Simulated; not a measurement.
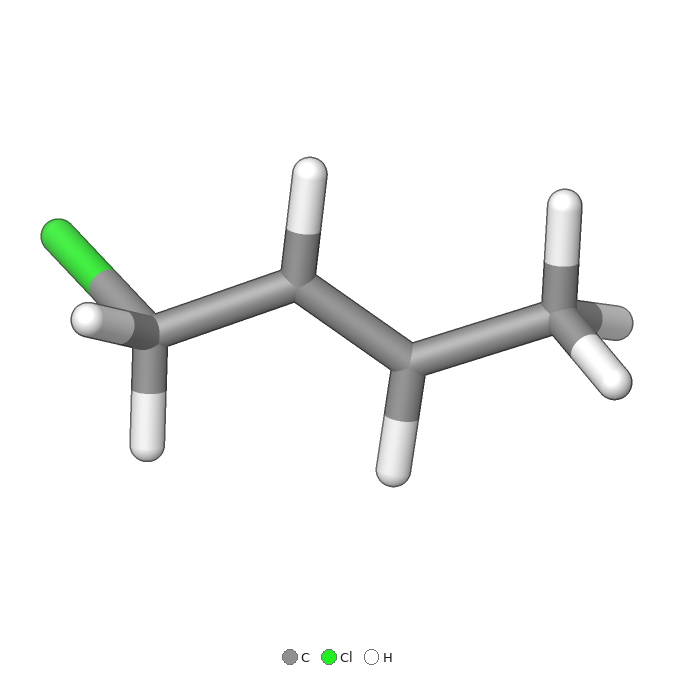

The picture shows the input geometry.

The calculation was set up as follows.

```yaml
crystal:
  periodic: [false, false, false]
  atoms:
    - {symbol: C, position_ang: [-1.229825, 1.046774, 1.125222]}
    - {symbol: C, position_ang: [-0.354396, 0.578779, 0.017304]}
    - {symbol: C, position_ang: [0.405329, -0.509407, 0.052748]}
    - {symbol: C, position_ang: [1.276666, -0.931656, -1.067071]}
    - {symbol: Cl, position_ang: [0.757955, -2.520935, -1.735126]}
    - {symbol: H, position_ang: [-2.272642, 1.106351, 0.798138]}
    - {symbol: H, position_ang: [-1.178248, 0.378431, 1.986360]}
    - {symbol: H, position_ang: [-0.946911, 2.052157, 1.452432]}
    - {symbol: H, position_ang: [-0.347813, 1.185829, -0.887249]}
    - {symbol: H, position_ang: [0.408973, -1.143998, 0.935990]}
    - {symbol: H, position_ang: [1.247370, -0.220801, -1.891569]}
    - {symbol: H, position_ang: [2.310540, -1.076723, -0.753077]}
basis:
  gaussian: {orbitals: def2-SVP}
hamiltonian: {xc: {name: BLYP}, dispersion: d3bj}
md: {timestep: 2 fs, n_steps: 50, ensemble: nvt_nose_hoover, temperature: 500, initial_velocities: maxwell_boltzmann, seed: 174}
```

It was started with:

```sh
dft run in.yaml --threads 4 --pin off --events-out ev --progress --plain --max-ram 10444MiB
```

What the program printed (its end):

```
mean field -16774.24348297 eV, -616.4420780084 hartree, gradient 2.2e-5 eV, S^2 0.000000; 1 other end points of the search recorded, 0 dependent functions left out
the calculation of the forces begins
reference -16774.24381038 eV, -616.4420900405 hartree; 24, 24 occupied and 85, 85 virtual orbitals, 1233 factors
md step    50: t =   100.00 fs  T =   350.8 K  F+E_penalty+E_count = -16774.75075304 eV  E_kin = 0.453399 eV  conserved = -16774.46908704 eV  (30 SCF iters, 3 dispersion substeps)
Total energy: -16774.75108045 eV, -616.4607318717 hartree
Atom 0 at    -1.184914     1.183546     1.253816 Å, force    -0.494078     0.382564    -0.265905 eV/Å
Atom 1 at    -0.422916     0.604843     0.058965 Å, force     0.600038     1.661540     0.090790 eV/Å
Atom 2 at     0.242584    -0.545866    -0.016030 Å, force    -0.617318    -1.218859     1.168567 eV/Å
Atom 3 at     1.151384    -0.943124    -1.091826 Å, force     1.594227     0.692625    -1.774158 eV/Å
Atom 4 at     0.866088    -2.580834    -1.766466 Å, force    -0.306254    -1.337935     0.006894 eV/Å
Atom 5 at    -2.154455     1.697445     0.934684 Å, force     0.454894    -0.888904     0.256766 eV/Å
Atom 6 at    -1.324677     0.512277     2.167179 Å, force    -0.009387     0.342298    -1.092737 eV/Å
Atom 7 at    -0.631163     2.077301     1.608779 Å, force     0.337680    -0.048456     0.141319 eV/Å
Atom 8 at    -0.075328     1.313836    -0.744874 Å, force    -0.868394     0.048697     0.374645 eV/Å
Atom 9 at     0.058022    -1.293306     0.768122 Å, force     0.173843    -0.245230     0.203048 eV/Å
Atom 10 at     0.980512    -0.361633    -2.037171 Å, force     0.308131     0.441775     0.767876 eV/Å
Atom 11 at     2.278823    -0.927316    -0.867699 Å, force    -1.173382     0.169885     0.122897 eV/Å
Dipole moment:     0.025424     0.423803     0.206052 e Å
```

The calculation finished and met its thresholds.

Run time: a run of the calculation behind this (12 atoms in its input) took 52 s (wall time) on 4 threads of Arm Neoverse V1. The host was shared, so the time is rough. The program was a development build.
